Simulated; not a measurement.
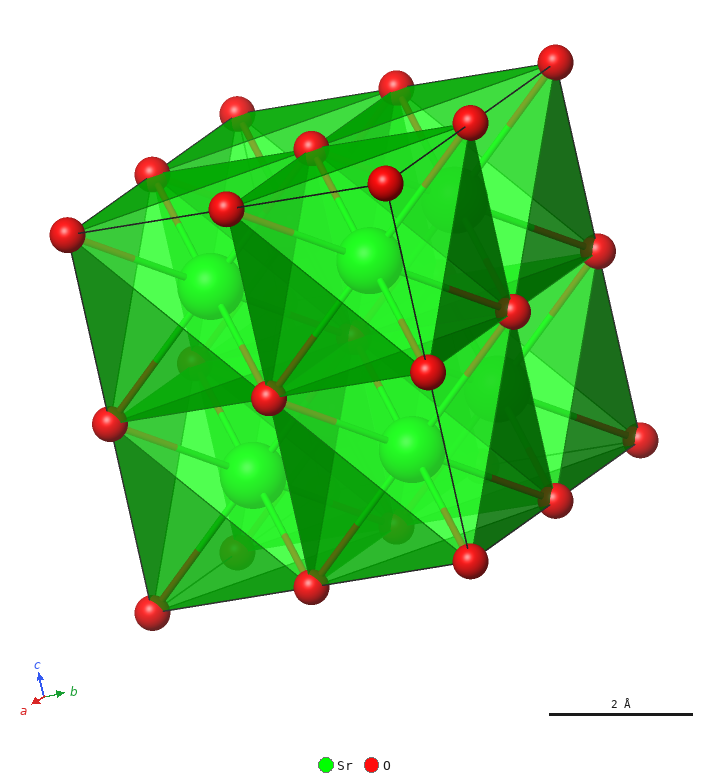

Figure 1. The input geometry (polyhedral view of the cell of the calculation, seen slightly off an axis; polyhedra are completed across the faces of the cell). An atom can appear more than once, as a periodic image.

## Single-point calculation, with input and output: SrO

- system: SrO (Fm-3m, 16 atoms in the cell)
- method: DFT PBE, scalar-relativistic, plane waves, PAW, no spin polarisation

The structure was built on a prototype by a generator; it need not be a known phase. It belongs to a series of runs on one base structure; here: all 8 sites taken by Sr.

Input:
```yaml
crystal:
  lattice:
    - [-5.1943562401, 5.1943562401, 0.0]
    - [-5.1943562401, 0.0, 5.1943562401]
    - [0.0, 5.1943562401, 5.1943562401]
  atoms:
    - { symbol: Sr, position: [0.75, 0.75, 0.75] }
    - { symbol: Sr, position: [0.25, 0.75, 0.75] }
    - { symbol: Sr, position: [0.75, 0.25, 0.75] }
    - { symbol: Sr, position: [0.75, 0.75, 0.25] }
    - { symbol: Sr, position: [0.25, 0.25, 0.75] }
    - { symbol: Sr, position: [0.25, 0.75, 0.25] }
    - { symbol: Sr, position: [0.75, 0.25, 0.25] }
    - { symbol: Sr, position: [0.25, 0.25, 0.25] }
    - { symbol: O, position: [1.0, 1.0, 0.5] }
    - { symbol: O, position: [0.5, 1.0, 0.5] }
    - { symbol: O, position: [1.0, 0.5, 0.5] }
    - { symbol: O, position: [1.0, 1.0, 0.0] }
    - { symbol: O, position: [0.5, 0.5, 0.5] }
    - { symbol: O, position: [0.5, 1.0, 0.0] }
    - { symbol: O, position: [1.0, 0.5, 0.0] }
    - { symbol: O, position: [0.5, 0.5, 0.0] }
basis:
  ecutwfc: 420
kpoints:
  mp_grid: { grid: [4, 4, 4] }
hamiltonian:
  xc: pbe
scf:
  occupations: { method: gaussian, width: 0.05 }
output:
  forces: true
  stress: true
  eigenvalues: true
```

Launched with:
```bash
dft run input.yaml --threads 8 --pin off --max-ram 14336MiB --backend cpu --events-out ev --progress --plain --runs-dir out
```

What the program printed:
```
Engine: dft, aarch64-unknown-linux-gnu
Pseudopotentials: kind: paw
Pseudopotential: Sr, paw, valence charge 10, recommended cutoff 420 eV (normal), Sr.paw
Pseudopotential: O, paw, valence charge 6, recommended cutoff 420 eV (normal), O.paw
Functional definition: PBE
  parameter kappa = 0.804
  parameter beta = 0.06672455060314922
  exchange = pbe_x(kappa = kappa, mu = beta*pi^2/3)
  correlation = pbe_c(beta = beta)
Crystal: 16 atoms, lattice volume = 280.301 Å³
Basis set: ecut = 420 eV, 5577 PW (Γ), exchange–correlation on 100×100×100 points (8 copies of the dense FFT grid, shifted against one another)
Bands: 80, of which v1, the nominal top of the filled ones, is band 64 counted from 1 (63 counted from 0)
Symmetry: 384 space group operations
Space group: Fm-3m (ITA 225), of the structure as read, at distance tolerance 6.5e-5 Å
k-points: 8 of 64
Non-local potential: Sr, projectors of the file, l = 0: 3, l = 1: 2, l = 2: 2
Non-local potential: O, projectors of the file, l = 0: 2, l = 1: 2, l = 2: 1
PAW form: soft (Blöchl's): semilocal exchange-correlation on the pseudo side does not see the compensation charge
PAW one-centre angular grid: Sr, 110 points (default); XC on 64 Gauss nodes
PAW one-centre angular grid: O, 110 points (default); XC on 64 Gauss nodes
Initial density: superposition of atomic densities (neutral atoms: chi_scale 0, normalization atom), corrected by the library's trained network
Initial wavefunctions: pseudopotential atomic-orbital guess
Functional: x = pbe(κ = 0.804, μ = 0.2195149727645171), c = pbe(β = 0.06672455060314922)
SCF iter   1: F=—  HF=-32917.023035 eV  |F-HF|=—  |Δ(HF+E_count)|=         —  Δρ=3.78e-4  dr2=7.15e-5  ethr=1.77e-3  ⟨swp⟩=15.5  Hψ=4080  notcnv=0  defer=1
preconditioner: auto → Resta (q_TF=auto, 2.394 Å⁻¹)  ε∞=3.6  [insulator: Δε(μ)=3.316 eV  Ē_g=14.680 eV  σ=0.050 eV  W_gap=1.00  n_scr=58 (ndim 8)  ℏωp=23.5 eV  f_vac=0.000  D(μ)=0.00/eV (n_scr^D=0)  ε∞_Penn≈3.6]
SCF iter   2: F=—  HF=-32917.029279 eV  |F-HF|=—  |Δ(HF+E_count)|=   6.24e-3  Δρ=3.82e-4  dr2=4.30e-4  ethr=5.59e-8  ⟨swp⟩=3.9  Hψ=1986  notcnv=0  defer=13
SCF iter   3: F=—  HF=-32917.029530 eV  |F-HF|=—  |Δ(HF+E_count)|=   2.52e-4  Δρ=1.91e-4  dr2=3.66e-5  ethr=5.59e-8  ⟨swp⟩=2.0  Hψ=1006  notcnv=0  defer=13
SCF iter   4: F=—  HF=-32917.029669 eV  |F-HF|=—  |Δ(HF+E_count)|=   1.38e-4  Δρ=1.01e-4  dr2=1.89e-5  ethr=2.86e-8  ⟨swp⟩=2.0  Hψ=777  notcnv=0  defer=3
automatic band count: iteration 4 solves 74 bands in place of 80: the levels show a gap, and the empty bands left out lie too high to hold charge; the band table lists the bands solved (type scf.n_extra_bands for more)
SCF iter   5: F=—  HF=-32917.029743 eV  |F-HF|=—  |Δ(HF+E_count)|=   7.44e-5  Δρ=1.66e-5  dr2=8.40e-7  ethr=1.48e-8  ⟨swp⟩=2.6  Hψ=979  notcnv=0  defer=3
SCF iter   6: F=-32917.029743 eV  HF=-32917.029743 eV  |F-HF|=1.50e-8  |Δ(HF+E_count)|=   2.45e-7  Δρ=4.48e-6  dr2=5.20e-8  ethr=7.81e-11  ⟨swp⟩=8.2  Hψ=2930  notcnv=0
SCF 1 converged in 6 iterations: F = -32917.029743 eV  dr2 = 5.20e-8
  greatest PAW one-centre occupation: 0.987 electrons in one spin orbital (limit 2), on the Sr atom at site 7 (counted from 0), in its partial waves of l = 0
```

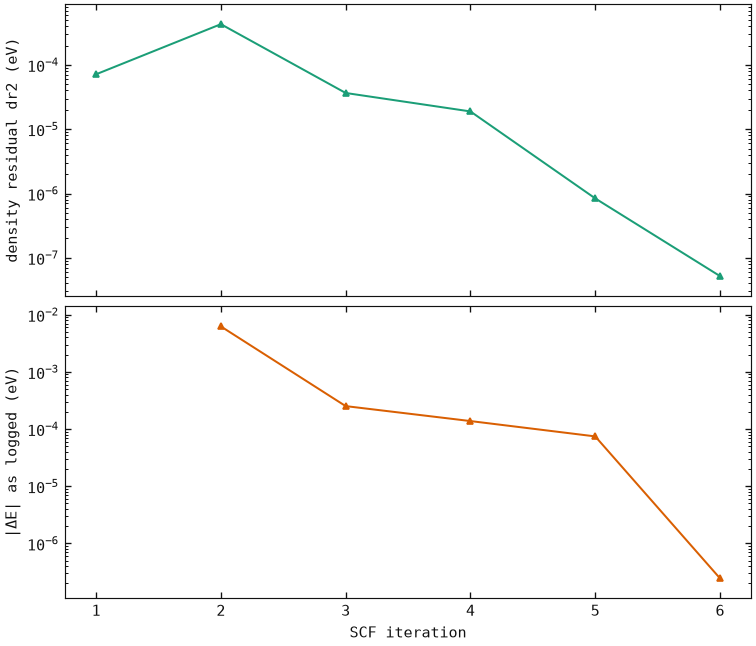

Figure 2. Convergence of the self-consistent field: density residual dr2 and size of the energy change against the SCF iteration. The residual comes down, with one marked jump up, by a factor of about 6, at step 2.

```
SCF converged after 6 iterations
Free energy (F): -32917.029743 eV
Harris-Foulkes:  -32917.029743 eV  (|F-HF|=1.50e-8)
Internal energy: -32917.029743 eV  (E = F + TS)
E sigma→0 (E₀):  -32917.029743 eV
Fermi energy:    9.271914 eV
--- Per-component energies (eV) ---
  E_band       = -510.918471
  E_kinetic    = 3377.194504
  E_local      = -7026.974604  (includes V_loc(G=0)·N_el)
  E_nonlocal   = 2000.440184
  E_hartree    = 1907.782657
  E_xc         = -1993.014716
  E_vxc        = -2070.634462  (∫ρ·V_xc dr)
  E_paw        = -22818.179452  (= ΣΔE_a)
  E_vpaw       = -606.534713  (= ΣTr[D̂ρ^β])
  E_aug_tail   = 0.018926  (compensation charges beyond the density's cutoff)
  E_ewald      = -8364.297241
  E_smearing   = -0.000000  (= −TS)
  E_closure    = -0.000000  (closes the sum)
  Σ components = -32917.029743   (vs F -32917.029743, Δ=0.00e0)
--- Forces (eV/Å), atoms counted from 1 ---
  atom   1  Sr     0.00000000    -0.00000000    -0.00000000
  atom   2  Sr    -0.00000000    -0.00000000     0.00000000
  atom   3  Sr     0.00000000     0.00000000     0.00000000
  atom   4  Sr    -0.00000000     0.00000000    -0.00000000
  atom   5  Sr     0.00000000    -0.00000000     0.00000000
  atom   6  Sr     0.00000000     0.00000000     0.00000000
  atom   7  Sr     0.00000000     0.00000000    -0.00000000
  atom   8  Sr     0.00000000     0.00000000    -0.00000000
  atom   9  O      0.00000000     0.00000000     0.00000000
  atom  10  O     -0.00000000    -0.00000000     0.00000000
  atom  11  O     -0.00000000    -0.00000000    -0.00000000
  atom  12  O     -0.00000000     0.00000000    -0.00000000
  atom  13  O     -0.00000000    -0.00000000     0.00000000
  atom  14  O     -0.00000000    -0.00000000     0.00000000
  atom  15  O     -0.00000000    -0.00000000     0.00000000
  atom  16  O     -0.00000000    -0.00000000     0.00000000
  max |Σ_I F_I| component: 3.63e-25 eV/Å
--- Stress (GPa, compression-positive) ---
        0.032342      -0.000000      -0.000000
        0.000000       0.032342       0.000000
        0.000000      -0.000000       0.032342
  P = ⅓ Tr σ = 0.0323 GPa (0.323 kbar)
--- Band table (eV; the first three rows and the last of 8) ---
  k-point 0: bands = ["-24.8078", "-24.6868", "-24.6868", "-24.6868", "-24.6868", "-24.6515", "-24.6515", "-24.6515", "-8.8738", "-8.8738", "-8.8738", "-8.8738", "-7.4164", "-7.3782", "-7.3782", "-7.3782", "-7.3503", "-7.3503", "-7.3503", "-6.8107", "-6.8107", "-6.8107", "-6.8107", "-6.8107", "-6.8107", "-6.5530", "-6.5530", "-6.5530", "-6.5530", "-6.5530", "-6.5530", "-6.5530", "-6.5530", "-6.4769", "-6.4769", "-6.4769", "-5.3248", "-5.3248", "-5.3248", "-5.3248", "5.5221", "5.5221", "5.5221", "5.5221", "6.5547", "6.5547", "6.5547", "6.5547", "6.5547", "6.5547", "6.5547", "6.5547", "7.1526", "7.1526", "7.1526", "7.5117", "7.5117", "7.5117", "7.5117", "7.5117", "7.5117", "7.6090", "7.6090", "7.6090", "10.9348", "10.9348", "10.9348", "11.4013", "13.7991", "13.7991", "13.7991", "14.0631", "14.0631", "14.0631"]
  k-point 1: bands = ["-24.7904", "-24.7048", "-24.6817", "-24.6817", "-24.6817", "-24.6567", "-24.6567", "-24.6567", "-8.7506", "-8.7506", "-8.7506", "-8.7271", "-7.8885", "-7.8885", "-7.8885", "-7.7770", "-7.1118", "-7.1118", "-7.1118", "-6.7742", "-6.7742", "-6.7742", "-6.6515", "-6.6515", "-6.6515", "-6.5921", "-6.5921", "-6.5921", "-6.5421", "-6.5421", "-6.4882", "-6.4882", "-6.4342", "-6.4342", "-6.4342", "-6.1608", "-5.4764", "-5.4764", "-5.4764", "-5.4267", "5.7527", "5.7845", "5.7845", "5.7845", "6.6499", "6.6499", "6.6499", "6.6879", "6.6879", "6.6910", "6.6910", "6.6910", "6.9969", "6.9969", "6.9969", "7.1698", "7.2521", "7.2521", "7.2521", "7.3667", "7.3667", "7.3667", "7.4280", "7.4280", "11.4076", "11.4076", "11.4076", "12.0872", "13.6403", "13.8426", "13.8580", "13.8580", "13.8580", "14.0910"]
  k-point 2: bands = ["-24.7479", "-24.7479", "-24.6693", "-24.6693", "-24.6693", "-24.6693", "-24.6693", "-24.6693", "-8.4012", "-8.4012", "-8.4012", "-8.4012", "-8.4012", "-8.4012", "-8.3233", "-8.3233", "-6.8811", "-6.8811", "-6.8811", "-6.8811", "-6.8811", "-6.8811", "-6.6845", "-6.6845", "-6.6845", "-6.6845", "-6.6845", "-6.6845", "-6.5154", "-6.5154", "-6.5154", "-6.5154", "-5.8851", "-5.8851", "-5.8851", "-5.8851", "-5.8851", "-5.8851", "-5.7223", "-5.7223", "6.3762", "6.3762", "6.4216", "6.4216", "6.4216", "6.4216", "6.4216", "6.4216", "6.8945", "6.8945", "6.8945", "6.8945", "6.8945", "6.8945", "7.0244", "7.0244", "7.0244", "7.0244", "7.0244", "7.0244", "7.0344", "7.0344", "7.0344", "7.0344", "12.6036", "12.6036", "12.6036", "12.6036", "12.6036", "12.6036", "13.4835", "13.4835", "13.6651", "13.6651"]
  k-point 7: bands = ["-24.7169", "-24.7169", "-24.7169", "-24.7169", "-24.6611", "-24.6611", "-24.6611", "-24.6611", "-8.3505", "-8.3505", "-8.3505", "-8.3505", "-8.3445", "-8.3445", "-8.3445", "-8.3445", "-7.0253", "-7.0253", "-7.0253", "-7.0253", "-6.7665", "-6.7665", "-6.7665", "-6.7665", "-6.7124", "-6.7124", "-6.7124", "-6.7124", "-6.5694", "-6.5694", "-6.5694", "-6.5694", "-5.7868", "-5.7868", "-5.7868", "-5.7868", "-5.7584", "-5.7584", "-5.7584", "-5.7584", "6.2032", "6.2032", "6.2032", "6.2032", "6.3158", "6.3158", "6.3158", "6.3158", "6.8594", "6.8594", "6.8594", "6.8594", "6.9589", "6.9589", "6.9589", "6.9589", "7.1541", "7.1541", "7.1541", "7.1541", "7.3429", "7.3429", "7.3429", "7.3429", "12.6563", "12.6563", "12.6563", "12.6563", "13.7023", "13.7023", "13.7023", "13.7023", "13.9226", "13.9226"]
```

Results in brief:

```csv
quantity,value
outcome,converged
space group (tolerance 0.01 Å),Fm-3m (225)
electrons treated,128
free energy,−32917.0297 eV
Fermi energy,9.272 eV
gap on the k-point mesh,3.33 eV
pressure,0.03 GPa
largest force (length of the vector),under 0.001 eV/Å
hardware,"8 threads of Arm Neoverse V2, 24 GiB of memory available, shared host"
wall time,1.8 s (CPU time 12 s)
peak memory,1 GiB
```
